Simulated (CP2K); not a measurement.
# C2H9AlBN (SMILES CB(C)[NH][AlH2]): AM1

Aim: the vertical singlet–triplet gap of C2H9AlBN at AM1, from 2 runs. 

The calculation is run with CP2K 2026.2.

4 further runs of the same task are left out: 1 that didn't finish, 3 set aside as unsound or not needed.

### 1 The structure to begin with

The species is C2H9AlBN (14 atoms), meant as a singlet with charge 0. SMILES: `CB(C)[NH][AlH2]`. Geometry: a GFN2-xTB relaxation, a rough one for these elements and not checked as a minimum.

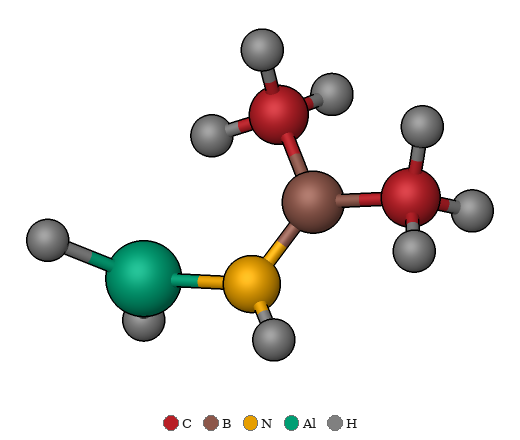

Viewed from a chosen angle; carbon red, boron brown, nitrogen amber, aluminium teal, hydrogen grey.

### 2 Energy and gradient at AM1

molecule.pdb

```
HETATM    1 C    MOL A   1      -0.629  -0.035   1.232  1.00  0.00           C
HETATM    2 B    MOL A   1      -0.090   0.440  -0.184  1.00  0.00           B
HETATM    3 C    MOL A   1      -0.447   1.866  -0.782  1.00  0.00           C
HETATM    4 N    MOL A   1       0.706  -0.505  -0.873  1.00  0.00           N
HETATM    5 Al   MOL A   1       1.006  -2.099  -0.065  1.00  0.00          AL
HETATM    6 H    MOL A   1      -0.311  -1.079   1.414  1.00  0.00           H
HETATM    7 H    MOL A   1      -0.240   0.567   2.051  1.00  0.00           H
HETATM    8 H    MOL A   1      -1.714  -0.009   1.306  1.00  0.00           H
HETATM    9 H    MOL A   1      -1.457   1.853  -1.189  1.00  0.00           H
HETATM   10 H    MOL A   1      -0.432   2.643  -0.022  1.00  0.00           H
HETATM   11 H    MOL A   1       0.217   2.175  -1.588  1.00  0.00           H
HETATM   12 H    MOL A   1       1.051  -0.202  -1.779  1.00  0.00           H
HETATM   13 H    MOL A   1       0.112  -3.319  -0.375  1.00  0.00           H
HETATM   14 H    MOL A   1       2.228  -2.296   0.856  1.00  0.00           H
END
```

mol.inp

```
&global
   project_name mol
   run_type ENERGY_FORCE
   print_level MEDIUM
&end global

&force_eval
   method QS
   &dft
      ! Quickstep
      &qs
         method AM1
         eps_default 1.0E-10
         &se
            &coulomb
               cutoff [angstrom] 50
               rc_range [angstrom] 0
            &end coulomb
            &exchange
               cutoff [angstrom] 50
               rc_range [angstrom] 0
            &end exchange
         &end se
      &end qs
      &poisson
         periodic NONE
         poisson_solver ANALYTIC
      &end poisson
      &scf
         scf_guess ATOMIC
         eps_scf 1.0E-06
         max_scf 80
         added_mos 4
         &diagonalization
            algorithm STANDARD
         &end diagonalization
         &mixing
            method DIRECT_P_MIXING
            alpha 0.4
         &end mixing
      &end scf
      &print
         &moments
            periodic F
            reference COM
            max_moment 1
         &end moments
         &mo ON
            energies T
            occupation_numbers T
            ndigits 6
            &each
               qs_scf 0
            &end each
            add_last NUMERIC
         &end mo
         &hirshfeld OFF
         &end hirshfeld
      &end print
   &end dft
   &subsys
      &cell
         abc 11.9 14 11.8
         periodic NONE
      &end cell
      &topology
         coord_file_name molecule.pdb
         coord_file_format PDB
         conn_file_format OFF
         &center_coordinates
         &end center_coordinates
      &end topology
   &end subsys
   &print
      &forces ON
      &end forces
   &end print
&end force_eval
```

Run with:

```console
$ OMP_NUM_THREADS=1 cp2k.psmp mol.inp > mol.out
```

The program printed:

```text
CP2K| version string:                                       CP2K version 2026.2
[...]
 GLOBAL| Method name                                                        CP2K
[...]
 GLOBAL| Run type                                                   ENERGY_FORCE
[...]
                             - Atoms:                                         14
[...]
                             - Spherical basis functions:                     29
[...]
 Number of electrons:                                                         28
[...]
     1 P_Mix/Diag. 0.40E+00    0.0     0.84123647       -17.7371539374 -1.77E+01
[...]
    16 DIIS/Diag.  0.14E-06    0.0     0.00000046       -26.0136773702 -6.24E-12
  *** SCF run converged in    16 steps ***
  Core-core repulsion energy [eV]:                           1885.75660944601896
  Core Hamiltonian energy [eV]:                             -1074.49173690311341
  Two-electron integral energy [eV]:                        -3038.26606596862484
  Electronic energy [eV]:                                   -2593.62476988742583
  Total energy [eV]:                                         -707.86816044140676
  Atomic reference energy [eV]:                               706.13210803608354
  Heat of formation [kcal/mol]:                               -40.03432270355113
[...]
 SE_DIPOLE| Moment [Debye]         -0.04082109      -0.03107693       0.23592591
 SE_DIPOLE| Derivative [a.u.]       0.00000000       0.00000000       0.00000000
 ENERGY| Total FORCE_EVAL ( QS ) energy [hartree]            -26.013677370210701
 FORCES| Atomic forces [hartree/bohr]
 FORCES|   Atom     x               y               z               |f|
 FORCES|      1  1.02578936E-02  4.33307991E-03 -2.20890187E-02   2.47371120E-02
 FORCES|      2  1.97839542E-02 -2.27512248E-02 -1.83968805E-02   3.53195171E-02
 FORCES|      3  6.11027761E-03 -2.94885434E-02  1.17910030E-02   3.23409560E-02
 FORCES|      4 -1.30621359E-02  8.77884836E-04  2.50688627E-02   2.82814065E-02
 FORCES|      5 -3.70665908E-03  2.89250309E-02 -1.80341808E-02   3.42874381E-02
 FORCES|      6  1.46786664E-03 -1.33941774E-02  6.06527312E-03   1.47765408E-02
 FORCES|      7  1.02415512E-02  1.39074923E-02  6.56373085E-03   1.84767496E-02
 FORCES|      8 -1.67179937E-02  3.04847404E-03 -7.28733811E-03   1.84902624E-02
 FORCES|      9 -1.69614201E-02 -8.48311550E-03 -4.81664854E-03   1.95666329E-02
 FORCES|     10  3.98167422E-03  6.43381611E-03  1.82633217E-02   1.97685771E-02
 FORCES|     11  1.44079233E-02 -1.59672040E-03 -1.06717833E-02   1.80006869E-02
 FORCES|     12 -9.04821640E-03 -1.17581828E-02  2.63581009E-02   3.02468935E-02
 FORCES|     13  1.45083090E-02  2.36280780E-02  3.81045678E-03   2.79874378E-02
[...]
```

It took 0.42 s on 1 thread of Arm Neoverse N1, shared host; peak memory 0.14 GiB.

### 3 The triplet at the same level

molecule.pdb is that of step 2.

gas.inp

```
&FORCE_EVAL
  METHOD Quickstep
  &DFT
    MULTIPLICITY 3
    UKS T
    &QS
      METHOD AM1
      EPS_DEFAULT 1.0E-10
      &SE
        &COULOMB
          CUTOFF [angstrom] 50
          RC_RANGE [angstrom] 0
        &END COULOMB
        &EXCHANGE
          CUTOFF [angstrom] 50
          RC_RANGE [angstrom] 0
        &END EXCHANGE
      &END SE
    &END QS
    &POISSON
      PERIODIC NONE
      POISSON_SOLVER ANALYTIC
    &END POISSON
    &SCF
      SCF_GUESS ATOMIC
      EPS_SCF 1.0E-06
      MAX_SCF 150
      &DIAGONALIZATION
        ALGORITHM STANDARD
      &END DIAGONALIZATION
      &MIXING
        METHOD DIRECT_P_MIXING
        ALPHA 0.4
      &END MIXING
    &END SCF
    &PRINT
      &MOMENTS
        PERIODIC F
        REFERENCE COM
        MAX_MOMENT 1
      &END MOMENTS
      &MO ON
        ENERGIES T
        OCCUPATION_NUMBERS T
        NDIGITS 6
        &EACH
          QS_SCF 0
        &END EACH
        ADD_LAST NUMERIC
      &END MO
      &HIRSHFELD OFF
      &END HIRSHFELD
    &END PRINT
  &END DFT
  &SUBSYS
    &CELL
      ABC 11.9 14 11.8
      PERIODIC NONE
    &END CELL
    &TOPOLOGY
      COORD_FILE_NAME molecule.pdb
      COORD_FILE_FORMAT PDB
      CONN_FILE_FORMAT OFF
      &CENTER_COORDINATES
      &END CENTER_COORDINATES
    &END TOPOLOGY
  &END SUBSYS
  &PRINT
    &FORCES ON
    &END FORCES
  &END PRINT
&END FORCE_EVAL
&GLOBAL
  PROJECT gas
  RUN_TYPE ENERGY_FORCE
  PRINT_LEVEL MEDIUM
&END GLOBAL
```

Run with:

```console
$ OMP_NUM_THREADS=1 cp2k.psmp gas.inp > gas.out
```

The program printed:

```text
CP2K| version string:                                       CP2K version 2026.2
[...]
 GLOBAL| Method name                                                        CP2K
[...]
 GLOBAL| Run type                                                   ENERGY_FORCE
[...]
                             - Atoms:                                         14
[...]
                             - Spherical basis functions:                     29
[...]
 Number of electrons:                                                         15
[...]
     1 P_Mix/Diag. 0.40E+00    0.0     0.42811876       -17.7371539374 -1.77E+01
[...]
    43 DIIS/Diag.  0.72E-06    0.0     0.00000080       -25.8878417019 -1.57E-10
  *** SCF run converged in    43 steps ***
  Core-core repulsion energy [eV]:                           1885.75660944601896
  Core Hamiltonian energy [eV]:                             -1056.80365066814443
  Two-electron integral energy [eV]:                        -3066.79391309183848
  Electronic energy [eV]:                                   -2590.20060721406389
  Total energy [eV]:                                         -704.44399776804471
  Atomic reference energy [eV]:                               706.13210803608354
  Heat of formation [kcal/mol]:                                38.92875066594706
[...]
 SE_DIPOLE| Moment [Debye]          1.12257212      -2.71909593       0.42557623
 SE_DIPOLE| Derivative [a.u.]       0.00000000       0.00000000       0.00000000
 ENERGY| Total FORCE_EVAL ( QS ) energy [hartree]            -25.887841701902779
 FORCES| Atomic forces [hartree/bohr]
 FORCES|   Atom     x               y               z               |f|
 FORCES|      1  1.14809327E-02  4.85365083E-03 -2.57506122E-02   2.86088059E-02
 FORCES|      2 -3.42771628E-02  3.79093480E-02  2.89459376E-02   5.87359333E-02
 FORCES|      3  7.73079456E-03 -3.08180259E-02  1.35555717E-02   3.45437321E-02
 FORCES|      4  2.71279634E-02 -3.47518649E-02 -1.98080609E-02   4.83319541E-02
 FORCES|      5  3.24508088E-03  5.54327394E-03 -1.07834979E-02   1.25515841E-02
 FORCES|      6  8.26459092E-04 -1.14736503E-02  5.91187470E-03   1.29335977E-02
 FORCES|      7  1.02900829E-02  1.46574619E-02  6.73478698E-03   1.91333309E-02
 FORCES|      8 -1.73106287E-02  3.77898910E-03 -7.26533434E-03   1.91500315E-02
 FORCES|      9 -1.75757824E-02 -8.57760073E-03 -4.80315046E-03   2.01383618E-02
 FORCES|     10  3.33129670E-03  6.98636769E-03  1.83097119E-02   1.98784411E-02
 FORCES|     11  1.42474231E-02 -1.16395179E-03 -1.10586316E-02   1.80731066E-02
 FORCES|     12 -3.77433137E-03 -3.48458519E-03  1.00932559E-02   1.13252693E-02
 FORCES|     13  1.40203048E-02  1.64948652E-02  7.86394891E-03   2.30323950E-02
[...]
```

It took 0.54 s on 1 thread of Arm Neoverse N1, shared host; peak memory 0.14 GiB.

### 4 Outcome

Level: AM1.

```
                                          quantity           value
                             singlet: total energy    -26.01368 Eh
                            singlet: dipole moment          0.24 D
                              singlet: HOMO energy        -9.56 eV
                              singlet: LUMO energy        -0.67 eV
                            singlet: HOMO–LUMO gap         8.89 eV
singlet: heat of formation at this unrelaxed shape  -40.0 kcal/mol
                 singlet: largest force on an atom      1.816 eV/Å
                             triplet: total energy    -25.88784 Eh
                            triplet: dipole moment          2.97 D
       triplet: HOMO energy (highest over α and β)        -5.85 eV
triplet: heat of formation at this unrelaxed shape   38.9 kcal/mol
                 triplet: largest force on an atom      3.020 eV/Å
  vertical energy of the triplet above the singlet        3.424 eV
```

What this shows: At this shape the triplet lies 3.42 eV (79 kcal/mol) above the singlet. The largest force (singlet) is 1.82 eV/Å: the shape isn't a stationary point for this species at this level.
